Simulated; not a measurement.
# C4H10O3 (diethylene glycol) at CCSD/6-31G(d) (spherical functions)

Aim: the vertical ionisation energy of C4H10O3 (diethylene glycol) at CCSD/6-31G* (spherical functions), from 2 runs. 

The results are computed with an electronic-structure code.

29 further runs of the same task are left out: 29 set aside as unsound or not needed. Runs told in other sessions of the task aren't counted.

## (1) The system as given

The species is C4H10O3 (17 atoms), meant as a singlet with charge 0. SMILES: `OCCOCCO`. The coordinates come from a PBE0-D4/def2-TZVP relaxation. This is a higher conformer, about 13 kJ/mol above the lowest found by a separate search.

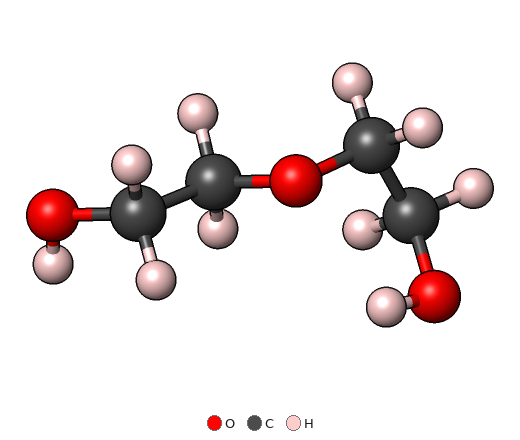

Viewed from a chosen angle; oxygen red, carbon dark grey, hydrogen pink.

## (2) The energy at CCSD/6-31G(d) (spherical functions)

Contents of job.yaml:

```yaml
crystal:
  periodic: [false, false, false]
  atoms:
    - {symbol: O, position_ang: [-0.476230, -1.058510, -2.460200]}
    - {symbol: C, position_ang: [-0.035540, -1.760630, -1.323850]}
    - {symbol: C, position_ang: [-0.857350, -1.394850, -0.106970]}
    - {symbol: O, position_ang: [-0.853100, 0.000290, 0.117670]}
    - {symbol: C, position_ang: [0.308980, 0.484500, 0.744010]}
    - {symbol: C, position_ang: [0.107540, 1.958110, 1.030620]}
    - {symbol: O, position_ang: [1.226610, 2.518830, 1.676800]}
    - {symbol: H, position_ang: [-0.682240, -0.164670, -2.164900]}
    - {symbol: H, position_ang: [1.032160, -1.573570, -1.136380]}
    - {symbol: H, position_ang: [-0.145970, -2.829020, -1.528730]}
    - {symbol: H, position_ang: [-0.496620, -1.932040, 0.781170]}
    - {symbol: H, position_ang: [-1.902430, -1.664410, -0.278290]}
    - {symbol: H, position_ang: [1.196700, 0.350640, 0.106410]}
    - {symbol: H, position_ang: [0.494780, -0.053210, 1.684230]}
    - {symbol: H, position_ang: [-0.740520, 2.084200, 1.706230]}
    - {symbol: H, position_ang: [-0.134290, 2.483350, 0.097500]}
    - {symbol: H, position_ang: [1.957520, 2.550970, 1.054670]}
basis:
  gaussian:
    orbitals: 6-31G_st_-spherical.json
accuracy: high
correlation:
  method: ccsd
  frozen_orbitals: {C: 1, H: 0, O: 1}
scf:
  omitted_lower_state_checks: [cluster_reference, increment]
```

The basis set 6-31G* is read from a file made from the Basis Set Exchange's data (not shown).

On the command line:

```bash
$ dft run job.yaml --threads 1 --pin off --max-ram 3480MiB --events-out events.jsonl --progress --plain --runs-dir runs
```

The log of the run, shortened:

```text
Warning: RAYON_NUM_THREADS=1 ignored (pool sized by the plan → 1); use --threads N
Functional definition: HF
  name "HF"
[...]
2973 factors; integrals over basis functions are off by at most 1.8e-8 eV
[...]
mean field -10390.17764033 eV, -381.8319855668 hartree, gradient 2.4e-8 eV, S^2 0.000000; 0 other end points of the search recorded, 0 dependent functions left out
7 core orbitals not correlated: weight in the atoms' cores, before any rotation towards them, 1.000 or more for the frozen orbitals, at most 0.000 for the correlated occupied ones
reference -10390.17764033 eV, -381.8319855668 hartree; 22, 22 occupied and 89, 89 virtual orbitals, 2973 factors
second order -28.35726874 eV of doubles, -0.00000000 eV of singles
cycle   1  -29.13204843 eV  change   -7.7e-1 eV  update   1.1e-1
[...]
cycle  20  -30.00924690 eV  change  -4.5e-10 eV  update   2.2e-9
Total energy: -10420.18688723 eV, -382.9348050493 hartree
Checks for a lower state left out: cluster_reference, increment
```

It took 89 s on 1 thread of Arm Neoverse V1, shared host; peak memory 1.4 GiB.

## (3) The doublet cation at the same level

Contents of input.yaml:

```yaml
crystal:
  periodic: [false, false, false]
  atoms:
    - symbol: O
      position_ang: [-0.476230, -1.058510, -2.460200]
    - symbol: C
      position_ang: [-0.035540, -1.760630, -1.323850]
    - symbol: C
      position_ang: [-0.857350, -1.394850, -0.106970]
    - symbol: O
      position_ang: [-0.853100, 0.000290, 0.117670]
    - symbol: C
      position_ang: [0.308980, 0.484500, 0.744010]
    - symbol: C
      position_ang: [0.107540, 1.958110, 1.030620]
    - symbol: O
      position_ang: [1.226610, 2.518830, 1.676800]
    - symbol: H
      position_ang: [-0.682240, -0.164670, -2.164900]
    - symbol: H
      position_ang: [1.032160, -1.573570, -1.136380]
    - symbol: H
      position_ang: [-0.145970, -2.829020, -1.528730]
    - symbol: H
      position_ang: [-0.496620, -1.932040, 0.781170]
    - symbol: H
      position_ang: [-1.902430, -1.664410, -0.278290]
    - symbol: H
      position_ang: [1.196700, 0.350640, 0.106410]
    - symbol: H
      position_ang: [0.494780, -0.053210, 1.684230]
    - symbol: H
      position_ang: [-0.740520, 2.084200, 1.706230]
    - symbol: H
      position_ang: [-0.134290, 2.483350, 0.097500]
    - symbol: H
      position_ang: [1.957520, 2.550970, 1.054670]
basis:
  gaussian:
    orbitals: 6-31G_st_-spherical.json
scf:
  omitted_lower_state_checks: [cluster_reference, increment]
accuracy: high
correlation:
  method: ccsd
  frozen_orbitals: {C: 1, H: 0, O: 1}
magnetization:
  spin_polarized: true
  initial_magnetization: 1
total_charge: 1
```

The basis set 6-31G* is read from a file made from the Basis Set Exchange's data (not shown).

On the command line:

```bash
$ dft run input.yaml --threads 1 --pin off --max-ram 3480MiB --events-out events.jsonl --progress --plain --runs-dir runs
```

The log of the run, shortened:

```text
Warning: RAYON_NUM_THREADS=1 ignored (pool sized by the plan → 1); use --threads N
[... 2 set-up lines as earlier in the session ...]
[...]
2975 factors; integrals over basis functions are off by at most 1.8e-8 eV
[...]
mean field -10380.91606293 eV, -381.4916288749 hartree, gradient 2.0e-8 eV, S^2 0.763797; 6 other end points of the search recorded, 0 dependent functions left out
7 core orbitals not correlated: weight in the atoms' cores, before any rotation towards them, 1.000 or more for the frozen orbitals, at most 0.000 for the correlated occupied ones
reference -10380.91606293 eV, -381.4916288749 hartree; 22, 21 occupied and 89, 90 virtual orbitals, 2975 factors
second order -27.28671977 eV of doubles, -0.00000000 eV of singles
cycle   1  -28.26677369 eV  change   -9.8e-1 eV  update   1.3e-1
[...]
cycle  47  -29.46125582 eV  change    1.5e-9 eV  update   2.4e-9
Total energy: -10410.37731875 eV, -382.5743100569 hartree
Checks for a lower state left out: cluster_reference, increment
```

It took 13 min on 1 thread of Arm Neoverse V1, shared host; peak memory 2.9 GiB.

## (4) Results

Level: CCSD/6-31G* (spherical functions), 7 core orbitals frozen.

| quantity | value |
| --- | --- |
| singlet C4H10O3: total energy | -382.93481 Eh |
| singlet C4H10O3: correlation energy (7 core orbitals frozen) | -1102.8 mEh |
| singlet C4H10O3: T1 diagnostic | 0.010 |
| doublet cation: total energy | -382.57431 Eh |
| doublet cation: correlation energy (7 core orbitals frozen) | -1082.7 mEh |
| doublet cation: ⟨S²⟩ of the reference determinant | 0.764 |
| doublet cation: T1 diagnostic | 0.048 |
| vertical ionisation energy (to the doublet cation) | 9.810 eV |

Removing an electron at fixed nuclei costs 9.81 eV (946 kJ/mol). The T1 diagnostic (doublet cation) of 0.048 is above the customary mark for such species, so a single reference may not serve.
